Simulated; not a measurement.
**Mg3Ti5N8: relaxing cell and atoms**

The task, for Mg3Ti5N8: 3 runs in a chain (relaxing cell and atoms).

Computed with an electronic-structure code (DFT PBE, scalar-relativistic, plane waves, PAW, unless a step's input says otherwise).

**1. Starting point**

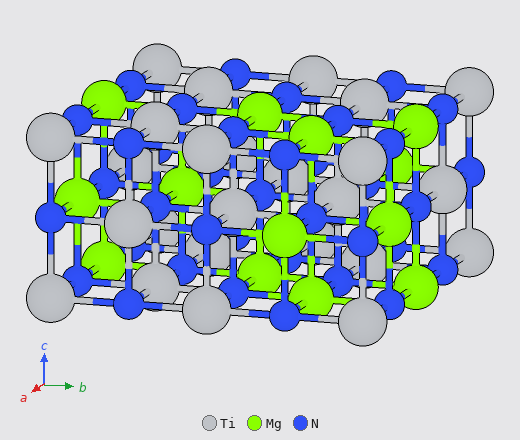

The starting structure, seen slightly off an axis (titanium light grey, magnesium green, nitrogen blue). Atoms on the faces are drawn again on the opposite ones.

Structure file:

```cif
data_structure
_symmetry_space_group_name_H-M 'Pm'
_symmetry_Int_Tables_number 6
_cell_length_a 8.4800
_cell_length_b 4.2400
_cell_length_c 8.4800
_cell_angle_alpha 90.000
_cell_angle_beta 90.000
_cell_angle_gamma 90.000
_cell_volume 304.90
loop_
_atom_site_label
_atom_site_type_symbol
_atom_site_symmetry_multiplicity
_atom_site_Wyckoff_symbol
_atom_site_fract_x
_atom_site_fract_y
_atom_site_fract_z
_atom_site_occupancy
Ti1 Ti 1 a 0.00000 0.00000 0.00000 1
Ti2 Ti 1 b 0.00000 0.50000 0.25000 1
Ti3 Ti 1 b 0.25000 0.50000 0.00000 1
Ti4 Ti 1 a 0.25000 0.00000 0.25000 1
Ti5 Ti 1 a 0.00000 0.00000 0.50000 1
Mg1 Mg 1 b 0.00000 0.50000 0.75000 1
Ti6 Ti 1 b 0.25000 0.50000 0.50000 1
Ti7 Ti 1 a 0.25000 0.00000 0.75000 1
Mg2 Mg 1 a 0.50000 0.00000 0.00000 1
Mg3 Mg 1 b 0.50000 0.50000 0.25000 1
Mg4 Mg 1 b 0.75000 0.50000 0.00000 1
Ti8 Ti 1 a 0.75000 0.00000 0.25000 1
Mg5 Mg 1 a 0.50000 0.00000 0.50000 1
Ti9 Ti 1 b 0.50000 0.50000 0.75000 1
Ti10 Ti 1 b 0.75000 0.50000 0.50000 1
Mg6 Mg 1 a 0.75000 0.00000 0.75000 1
N1 N 1 a 0.25000 0.00000 0.00000 1
N2 N 1 b 0.25000 0.50000 0.25000 1
N3 N 1 b 0.50000 0.50000 0.00000 1
N4 N 1 a 0.50000 0.00000 0.25000 1
N5 N 1 a 0.25000 0.00000 0.50000 1
N6 N 1 b 0.25000 0.50000 0.75000 1
N7 N 1 b 0.50000 0.50000 0.50000 1
N8 N 1 a 0.50000 0.00000 0.75000 1
N9 N 1 a 0.75000 0.00000 0.00000 1
N10 N 1 b 0.75000 0.50000 0.25000 1
N11 N 1 b 0.00000 0.50000 0.00000 1
N12 N 1 a 0.00000 0.00000 0.25000 1
N13 N 1 a 0.75000 0.00000 0.50000 1
N14 N 1 b 0.75000 0.50000 0.75000 1
N15 N 1 b 0.00000 0.50000 0.50000 1
N16 N 1 a 0.00000 0.00000 0.75000 1
```

**2. Relaxing cell and atoms: Mg3Ti5N8, no spin**

Input file input.yaml:

```yaml
crystal:
  lattice:
    - [8.48, 0.0, 0.0]
    - [0.0, 8.48, 0.0]
    - [0.0, 0.0, 4.24]
  atoms:
    - { symbol: Ti, position: [0.0, 0.0, 0.0] }
    - { symbol: Ti, position: [0.0, 0.25, 0.5] }
    - { symbol: Ti, position: [0.25, 0.0, 0.5] }
    - { symbol: Ti, position: [0.25, 0.25, 0.0] }
    - { symbol: Ti, position: [0.0, 0.5, 0.0] }
    - { symbol: Mg, position: [0.0, 0.75, 0.5] }
    - { symbol: Ti, position: [0.25, 0.5, 0.5] }
    - { symbol: Ti, position: [0.25, 0.75, 0.0] }
    - { symbol: Mg, position: [0.5, 0.0, 0.0] }
    - { symbol: Mg, position: [0.5, 0.25, 0.5] }
    - { symbol: Mg, position: [0.75, 0.0, 0.5] }
    - { symbol: Ti, position: [0.75, 0.25, 0.0] }
    - { symbol: Mg, position: [0.5, 0.5, 0.0] }
    - { symbol: Ti, position: [0.5, 0.75, 0.5] }
    - { symbol: Ti, position: [0.75, 0.5, 0.5] }
    - { symbol: Mg, position: [0.75, 0.75, 0.0] }
    - { symbol: "N", position: [0.25, 0.0, 0.0] }
    - { symbol: "N", position: [0.25, 0.25, 0.5] }
    - { symbol: "N", position: [0.5, 0.0, 0.5] }
    - { symbol: "N", position: [0.5, 0.25, 0.0] }
    - { symbol: "N", position: [0.25, 0.5, 0.0] }
    - { symbol: "N", position: [0.25, 0.75, 0.5] }
    - { symbol: "N", position: [0.5, 0.5, 0.5] }
    - { symbol: "N", position: [0.5, 0.75, 0.0] }
    - { symbol: "N", position: [0.75, 0.0, 0.0] }
    - { symbol: "N", position: [0.75, 0.25, 0.5] }
    - { symbol: "N", position: [0.0, 0.0, 0.5] }
    - { symbol: "N", position: [0.0, 0.25, 0.0] }
    - { symbol: "N", position: [0.75, 0.5, 0.0] }
    - { symbol: "N", position: [0.75, 0.75, 0.5] }
    - { symbol: "N", position: [0.0, 0.5, 0.5] }
    - { symbol: "N", position: [0.0, 0.75, 0.0] }
scf:
  occupations: { method: methfessel_paxton, width: 0.1 }
output:
  forces: true
  stress: true
  eigenvalues: true
  write_density: true
  write_potential: true
  elf: true
  volumetric_format: npy
kpoints:
  mp_grid: { grid: [4, 4, 8] }
hamiltonian:
  xc: pbe
relax:
  f_tol: 0.01
  adjacent_minimum: "off"
  cell: { stress_tol: 0.05, fix: [shape] }
```

Run with:

```sh
dft run input.yaml --threads 4 --pin off --max-ram 14336MiB --backend cpu --events-out ev --progress --plain --runs-dir out
```

Standard output:

```text
Warning: RAYON_NUM_THREADS=4 ignored (pool sized by the plan → 4); use --threads N
Engine: dft, x86_64-unknown-linux-gnu
Pseudopotentials: kind: paw
Pseudopotential: Ti, paw, valence charge 12, recommended cutoff 420 eV (normal), Ti.paw
Pseudopotential: Mg, paw, valence charge 10, recommended cutoff 420 eV (normal), Mg.paw
Pseudopotential: N, paw, valence charge 5, recommended cutoff 420 eV (normal), N.paw
Functional definition: PBE
  parameter kappa = 0.804
  parameter beta = 0.06672455060314922
  exchange = pbe_x(kappa = kappa, mu = beta*pi^2/3)
  correlation = pbe_c(beta = beta)
Crystal: 32 atoms, lattice volume = 304.900 Å³
Basis set: ecut = 420 eV, 5919 PW (Γ), exchange–correlation on 120×120×60 points (8 copies of the dense FFT grid, shifted against one another)
Bands: 162, of which v1, the nominal top of the filled ones, is band 130 counted from 1 (129 counted from 0)
Symmetry: 2 space group operations
Space group: Pm (ITA 6), of the structure as read, at distance tolerance 6.7e-5 Å
k-points: 50 of 128 (time reversal used)
Non-local potential: Ti, projectors of the file, l = 0: 3, l = 1: 2, l = 2: 3, l = 3: 1
Non-local potential: Mg, projectors of the file, l = 0: 3, l = 1: 2, l = 2: 1
Non-local potential: N, projectors of the file, l = 0: 2, l = 1: 2, l = 2: 1
PAW form: soft (Blöchl's): semilocal exchange-correlation on the pseudo side does not see the compensation charge
PAW one-centre angular grid: Ti, 590 points (default); XC on 64 Gauss nodes
PAW one-centre angular grid: Mg, 110 points (default); XC on 64 Gauss nodes
PAW one-centre angular grid: N, 110 points (default); XC on 64 Gauss nodes
Initial density: superposition of atomic densities (neutral atoms: chi_scale 0, normalization atom), corrected by the library's trained network
Initial wavefunctions: pseudopotential atomic-orbital guess
Functional: x = pbe(κ = 0.804, μ = 0.2195149727645171), c = pbe(β = 0.06672455060314922)
SCF iter   1: F=—  HF=-42727.139810 eV  |F-HF|=—  |Δ(HF+E_count)|=         —  Δρ=6.92e-3  dr2=4.76e-1  ethr=1.77e-3  ⟨swp⟩=5.2  Hψ=29513  notcnv=0
preconditioner: auto → Kerker (q_TF=auto, 2.657 Å⁻¹)  [metal: Δε(μ)=0.012 eV  Ē_g=8.272 eV  σ=0.100 eV  W_gap=0.10  n_scr=86 (ndim 8)  ℏωp=24.4 eV  f_vac=0.000  D(μ)=5.08/eV (n_scr^D=30)]
SCF iter   2: F=—  HF=-42727.102005 eV  |F-HF|=—  |Δ(HF+E_count)|=   3.78e-2  S|Δr|=    0.00e0  Δρ=3.53e-3  dr2=1.96e-1  ethr=1.83e-4  ⟨swp⟩=1.0  Hψ=9350  notcnv=0
SCF iter   3: F=—  HF=-42727.080535 eV  |F-HF|=—  |Δ(HF+E_count)|=   2.15e-2  S|Δr|=    0.00e0  Δρ=9.31e-4  dr2=1.89e-2  ethr=7.54e-5  ⟨swp⟩=2.0  Hψ=8155  notcnv=0
SCF iter   4: F=—  HF=-42727.077331 eV  |F-HF|=—  |Δ(HF+E_count)|=   3.20e-3  S|Δr|=    0.00e0  Δρ=3.74e-4  dr2=2.33e-3  ethr=7.27e-6  ⟨swp⟩=2.0  Hψ=9302  notcnv=0
SCF iter   5: F=—  HF=-42727.076993 eV  |F-HF|=—  |Δ(HF+E_count)|=   3.38e-4  S|Δr|=    0.00e0  Δρ=1.36e-4  dr2=1.80e-4  ethr=8.95e-7  ⟨swp⟩=2.0  Hψ=13414  notcnv=0
SCF iter   6: F=—  HF=-42727.076955 eV  |F-HF|=—  |Δ(HF+E_count)|=   3.84e-5  S|Δr|=    0.00e0  Δρ=4.43e-5  dr2=3.14e-5  ethr=6.93e-8  ⟨swp⟩=2.0  Hψ=13411  notcnv=0
SCF iter   7: F=—  HF=-42727.072924 eV  |F-HF|=—  |Δ(HF+E_count)|=   4.03e-3  S|Δr|=    0.00e0  Δρ=2.31e-5  dr2=5.92e-6  ethr=1.21e-8  ⟨swp⟩=2.0  Hψ=14606  notcnv=0  defer=10
SCF iter   8: F=—  HF=-42727.072924 eV  |F-HF|=—  |Δ(HF+E_count)|=   6.64e-7  S|Δr|=    0.00e0  Δρ=1.05e-5  dr2=6.70e-7  ethr=2.28e-9  ⟨swp⟩=2.0  Hψ=9414  notcnv=0  defer=10
SCF iter   9: F=—  HF=-42727.072924 eV  |F-HF|=—  |Δ(HF+E_count)|=   9.94e-8  S|Δr|=    0.00e0  Δρ=4.05e-6  dr2=1.07e-7  ethr=3.85e-11  ⟨swp⟩=12.0  Hψ=54021  notcnv=0
SCF iter  10: F=-42727.072924 eV  HF=-42727.072924 eV  |F-HF|=8.82e-9  |Δ(HF+E_count)|=   4.66e-9  S|Δr|=    0.00e0  Δρ=1.04e-6  dr2=1.11e-8  ethr=3.85e-11  ⟨swp⟩=7.0  Hψ=42254  notcnv=0
SCF 1 converged in 10 iterations: F = -42727.072924 eV  dr2 = 1.11e-8
relax step   1: F+E_penalty+E_count = -42727.07292371 eV  Δ(F+E_penalty+E_count) = +0.000e0 eV  max|allowed force component| = 2.169e0 eV/Å  Δτ_max = 0.0000 Å  P = +3.933 GPa  Ω = 304.900 Å³  fix = [alpha, beta, gamma, b/a, c/a]  reactions: b/a +0.232, c/a +1.226 GPa; gamma -0.180 GPa/rad  (10 SCF iters, dr2 threshold 1.00e-7 eV, accepted)
[... from here on, the SCF cycles and remarks between the steps are left out, and one step in 2 is shown ...]
relax step   2: F+E_penalty+E_count = -42728.26111246 eV  Δ(F+E_penalty+E_count) = -1.188e0 eV  max|allowed force component| = 8.024e-1 eV/Å  Δτ_max = 0.0749 Å  P = +1.896 GPa  Ω = 308.410 Å³  energy of the carried Pulay correction = -1.037e-2 eV  fix = [alpha, beta, gamma, b/a, c/a]  reactions: b/a +0.398, c/a +0.082 GPa; gamma -0.565 GPa/rad  (7 SCF iters, dr2 threshold 3.20e-6 eV, accepted)
relax step   4: F+E_penalty+E_count = -42728.44584123 eV  Δ(F+E_penalty+E_count) = -5.824e-3 eV  max|allowed force component| = 8.684e-2 eV/Å  Δτ_max = 0.0144 Å  P = -0.203 GPa  Ω = 312.376 Å³  energy of the carried Pulay correction = -2.194e-2 eV  fix = [alpha, beta, gamma, b/a, c/a]  reactions: b/a +0.499, c/a -0.803 GPa; gamma -0.728 GPa/rad  (6 SCF iters, dr2 threshold 1.97e-6 eV, accepted)
relax step   6: F+E_penalty+E_count = -42728.44935038 eV  Δ(F+E_penalty+E_count) = -3.509e-3 eV  max|allowed force component| = 3.575e-2 eV/Å  Δτ_max = 0.0075 Å  P = +0.118 GPa  Ω = 312.008 Å³  energy of the carried Pulay correction = -2.087e-2 eV  fix = [alpha, beta, gamma, b/a, c/a]  reactions: b/a +0.511, c/a -0.837 GPa; gamma -0.714 GPa/rad  (10 SCF iters, accepted)
relax step   8: F+E_penalty+E_count = -42728.44955472 eV  Δ(F+E_penalty+E_count) = -2.043e-4 eV  max|allowed force component| = 8.238e-3 eV/Å  Δτ_max = 0.0059 Å  P = -0.011 GPa  Ω = 312.194 Å³  energy of the carried Pulay correction = -2.141e-2 eV  fix = [alpha, beta, gamma, b/a, c/a]  reactions: b/a +0.526, c/a -0.858 GPa; gamma -0.697 GPa/rad  (9 SCF iters, accepted)
relax step  10: F+E_penalty+E_count = -42728.47271769 eV  Δ(F+E_penalty+E_count) = +4.266e-4 eV  max|allowed force component| = 2.545e-2 eV/Å  Δτ_max = 0.0035 Å  P = +0.005 GPa  Ω = 312.340 Å³  energy of the carried Pulay correction = -4.294e-4 eV  fix = [alpha, beta, gamma, b/a, c/a]  reactions: b/a +0.527, c/a -0.866 GPa; gamma -0.699 GPa/rad  (6 SCF iters, dr2 threshold 2.92e-8 eV, accepted)
relax step  12: F+E_penalty+E_count = -42728.47279980 eV  Δ(F+E_penalty+E_count) = -8.548e-5 eV  max|allowed force component| = 7.397e-3 eV/Å  Δτ_max = 0.0000 Å  P = -0.016 GPa  Ω = 312.364 Å³  fix = [alpha, beta, gamma, b/a, c/a]  reactions: b/a +0.528, c/a -0.861 GPa; gamma -0.697 GPa/rad  stress off target by 1.56e-2 GPa on what of the cell is left free  SCF on the basis re-selected at this cell (its energy is not comparable with the rows above)  (6 SCF iters)
[... 1 line left out ...]
SCF converged after 6 iterations
Stability not checked: this state was not tested for a lower state beside it, because cold or Methfessel-Paxton smearing, or corrected tetrahedra, fill the levels in a way that the test cannot read (fill_not_monotonic; see scf.lower_state_search)
Free energy (F): -42728.472800 eV
Harris-Foulkes:  -42728.472800 eV  (|F-HF|=1.89e-10)
Internal energy: -42728.474850 eV  (E = F + TS)
E sigma→0 (E₀):  -42728.473312 eV
Entropy (-TS):   0.002050 eV (0.064 meV/atom)
Fermi energy:    13.980841 eV
--- Per-component energies (eV) ---
  E_band       = -2806.444392
  E_kinetic    = 5303.024114
  E_local      = -17309.001408  (includes V_loc(G=0)·N_el)
  E_nonlocal   = 1341.790944
  E_hartree    = 6354.809739
  E_xc         = -2141.615405
  E_vxc        = -2709.003125  (∫ρ·V_xc dr)
  E_paw        = -14242.816903  (= ΣΔE_a)
  E_vpaw       = -2142.876844  (= ΣTr[D̂ρ^β])
  E_aug_tail   = 0.002469  (compensation charges beyond the density's cutoff)
  E_ewald      = -22034.668401
  E_smearing   = 0.002050  (= −TS)
  E_closure    = -0.000000  (closes the sum)
  Σ components = -42728.472800   (vs F -42728.472800, Δ=0.00e0)
--- Forces (eV/Å), atoms counted from 1 ---
  atom   1  Ti    -0.00022618    -0.00101721     0.00000000
  atom   2  Ti     0.00025593     0.00111387     0.00000000
  atom   3  Ti     0.00322303     0.00235479     0.00000000
  atom   4  Ti     0.00739866     0.00070201     0.00000000
  atom   5  Ti     0.00040797    -0.00114324     0.00000000
  atom   6  Mg    -0.00189712    -0.00053978     0.00000000
  atom   7  Ti     0.00063387     0.00028169     0.00000000
  atom   8  Ti     0.00090417    -0.00003757     0.00000000
  atom   9  Mg     0.00053398     0.00196902     0.00000000
  atom  10  Mg    -0.00277971    -0.00101703     0.00000000
  atom  11  Mg    -0.00034070     0.00039905     0.00000000
  atom  12  Ti    -0.00336275    -0.00214497     0.00000000
  atom  13  Mg    -0.00008432    -0.00331655     0.00000000
  atom  14  Ti     0.00298241    -0.00022126     0.00000000
  atom  15  Ti    -0.00068567     0.00307976     0.00000000
  atom  16  Mg    -0.00216670    -0.00059635     0.00000000
  atom  17  N      0.00049589    -0.00334037     0.00000000
  atom  18  N     -0.00215906    -0.00068783     0.00000000
  atom  19  N     -0.00330892    -0.00281898     0.00000000
  atom  20  N     -0.00009206     0.00230644     0.00000000
  atom  21  N     -0.00212236     0.00124042     0.00000000
  atom  22  N      0.00057797    -0.00152357     0.00000000
  atom  23  N     -0.00147540     0.00146493     0.00000000
  atom  24  N     -0.00093073    -0.00075670     0.00000000
  atom  25  N     -0.00025035     0.00260475     0.00000000
  atom  26  N      0.00263708    -0.00076220     0.00000000
  atom  27  N      0.00032142     0.00066895     0.00000000
  atom  28  N     -0.00144528     0.00469566     0.00000000
  atom  29  N      0.00142980     0.00082532     0.00000000
  atom  30  N     -0.00219924    -0.00170671     0.00000000
  atom  31  N      0.00078745    -0.00095750     0.00000000
  atom  32  N      0.00297536    -0.00111917     0.00000000
  max |Σ_I F_I| component: 3.84e-5 eV/Å
--- Stress (GPa, compression-positive) ---
        0.316939       0.696565       0.000000
        0.696565       0.512498       0.000000
        0.000000       0.000000      -0.876385
  P = ⅓ Tr σ = -0.0156 GPa (-0.156 kbar)
--- Band table (eV; the first three rows and the last of 50) ---
[... 4 lines left out ...]
--- Relaxed structure (10 steps of the walk, 8 accepted, 2 SCFs on fresh bases) ---
  F+E_penalty+E_count = -42728.47279980 eV   max|allowed force component| = 7.397e-3 eV/Å   (the final SCF, on the basis selected at the relaxed cell)
  cell:  # Å, volume = 312.3637 Å³
    - [8.548636228334331, 1.976434327152219e-111, 0.0]
    - [1.976434327152219e-111, 8.548636228334331, 0.0]
    - [0.0, 0.0, 4.274318114167166]
  atoms:
    - { symbol: Ti, position: [-0.004901236887288295, 0.0023677586410957327, 0.0] }
    - { symbol: Ti, position: [-0.0013243754471722255, 0.24830189970802333, 0.49999999999999994] }
    - { symbol: Ti, position: [0.2576736730997344, -0.0025921346619338015, 0.49999999999999994] }
    - { symbol: Ti, position: [0.26091247255791467, 0.2492053809625474, 0.0] }
    - { symbol: Ti, position: [-0.0006801462029364986, 0.5028943210412121, 0.0] }
    - { symbol: Mg, position: [-0.005707573431487444, 0.7528086099474245, 0.49999999999999994] }
    - { symbol: Ti, position: [0.2527998073062372, 0.502235815558038, 0.49999999999999994] }
    - { symbol: Ti, position: [0.2508041651748332, 0.7503770536974205, 0.0] }
    - { symbol: Mg, position: [0.5043710470478234, -0.0003313471838130706, 0.0] }
    - { symbol: Mg, position: [0.5019601484019288, 0.24843065595064076, 0.49999999999999994] }
    - { symbol: Mg, position: [0.7457024109888913, -0.002956752887065921, 0.49999999999999994] }
    - { symbol: Ti, position: [0.7454033602873312, 0.24735343033023854, 0.0] }
    - { symbol: Mg, position: [0.5018682868299614, 0.4993198326026043, 0.0] }
    - { symbol: Ti, position: [0.5033678817312908, 0.749831832490939, 0.49999999999999994] }
    - { symbol: Ti, position: [0.7472219122234105, 0.5045738541842998, 0.49999999999999994] }
    - { symbol: Mg, position: [0.7491264566568618, 0.7528267735565896, 0.0] }
    - { symbol: N, position: [0.24400254671541036, 0.0014651193550042473, 0.0] }
    - { symbol: N, position: [0.24698493765241314, 0.2508763954218208, 0.49999999999999994] }
    - { symbol: N, position: [0.48832793841268307, -0.010143453895003568, 0.49999999999999994] }
    - { symbol: N, position: [0.4986203769458042, 0.24933530199950069, 0.0] }
    - { symbol: N, position: [0.24540391682559196, 0.4984347535051984, 0.0] }
    - { symbol: N, position: [0.2533689046426932, 0.7490938909390109, 0.49999999999999994] }
    - { symbol: N, position: [0.4987162652103616, 0.5071684357053861, 0.49999999999999994] }
    - { symbol: N, position: [0.4884372355319394, 0.7495238977490966, 0.0] }
    - { symbol: N, position: [0.7611195792321953, 0.009581405532728808, 0.0] }
    - { symbol: N, position: [0.7557785378789614, 0.2563825033718935, 0.49999999999999994] }
    - { symbol: N, position: [0.005813993560231607, 0.0058487093548912645, 0.49999999999999994] }
    - { symbol: N, position: [0.0008953039192359923, 0.2504509280887498, 0.0] }
    - { symbol: N, position: [0.7571004041117263, 0.49209110333660594, 0.0] }
    - { symbol: N, position: [0.7388087368603566, 0.7393163044901893, 0.49999999999999994] }
    - { symbol: N, position: [0.0011006491297682593, 0.49723409056478846, 0.49999999999999994] }
    - { symbol: N, position: [0.006922383033291608, 0.748693630541877, 0.0] }
```

Wall time 5.4 min (4 threads of AMD EPYC 9R45 (Zen 5), shared host); peak memory 2.7 GiB.

Relaxation path:

```csv
step,energy from step 1 (eV/cell),largest force component (eV/Å),pressure (GPa),volume (Å³)
1,0.0000,2.1687,3.93,304.90
2,-1.1882,0.8024,1.90,308.41
3,-1.3671,0.1775,0.36,311.71
4,-1.3729,0.0868,-0.20,312.38
5,-1.3710,0.1027,-0.44,312.74
6,-1.3764,0.0358,0.12,312.01
7,-1.3750,0.0764,-0.05,312.27
8,-1.3766,0.0082,-0.01,312.19
9,-1.4002,0.0084,0.11,312.19
10,-1.3998,0.0255,0.01,312.34
11,-1.3998,0.0074,-0.02,312.36
12,-1.3999,0.0074,-0.02,312.36
```

Step 1 is the start. Steps 9, 12 each repeat the geometry before them on a plane-wave basis chosen anew, so the energy can jump there without any move. Steps 5, 7 were tried and not accepted.

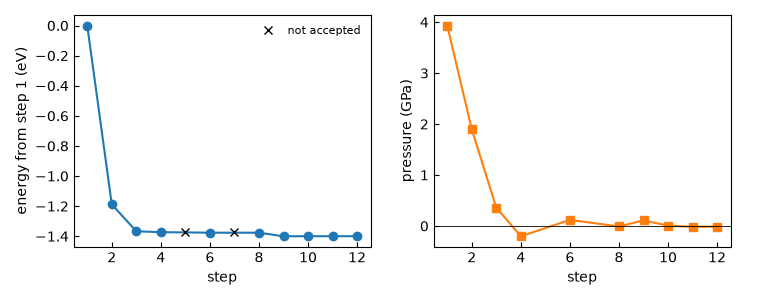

Energy and pressure along the relaxation.

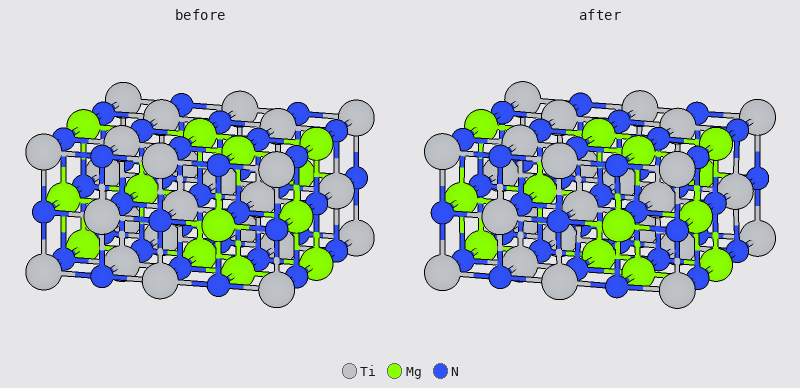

Before and after, at one scale.

|  | before | after | change |
| --- | --- | --- | --- |
| a (Å) | 8.480 | 8.549 | +0.8 % |
| b (Å) | 8.480 | 8.549 | +0.8 % |
| c (Å) | 4.240 | 4.274 | +0.8 % |
| volume (Å³/atom) | 9.53 | 9.76 | +2.4 % |
| shortest distance (Å) | 2.120 | 1.973 | -6.9 % |
| space group (0.01 Å) | Pm | Pm | same |

The run keeps the 2 symmetry operations of the start, so it could not have lowered the symmetry.

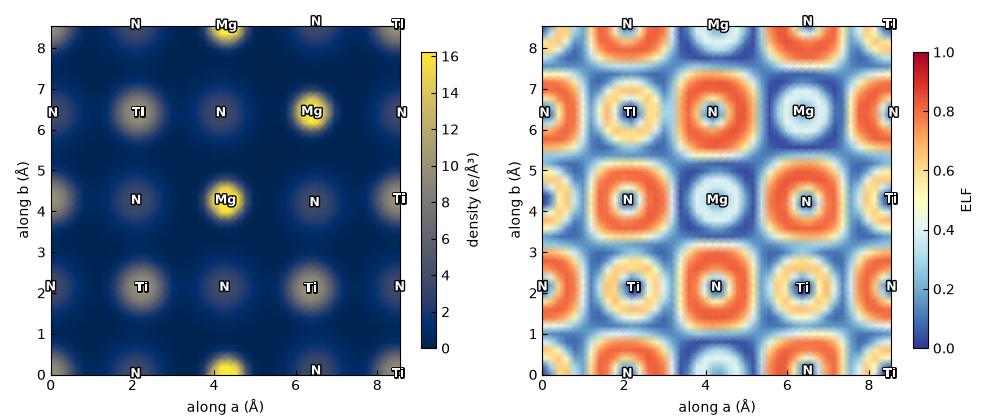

Density (left) and ELF (right) in a lattice plane of the grid's cell (edges 8.55 and 8.55 Å, at 0.000 of the third edge), which holds Ti and Mg and N. Only atoms in the plane are labelled; the density scale stops at 16.22 e/Å³. Both are smooth fields of the valence electrons: close to the nuclei they are not physical.

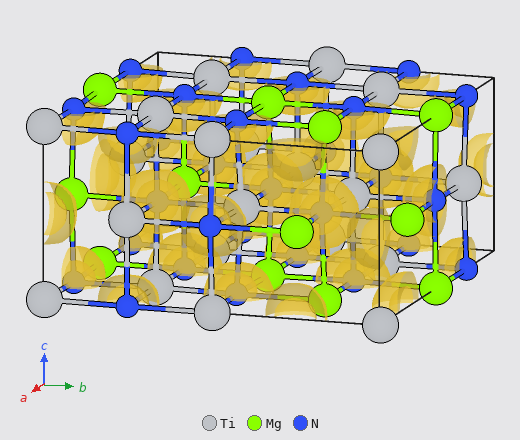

Surface of ELF = 0.78, drawn in one cell.

The highest ELF values outside the cores: 0.85 beside N, off the lines to its neighbours, 0.7 Å from N; 0.84 in the shell around N, 0.7 Å from N; 0.83 on the N–Mg line, 0.8 Å from N.

(Part 1 of 3 ends here.)
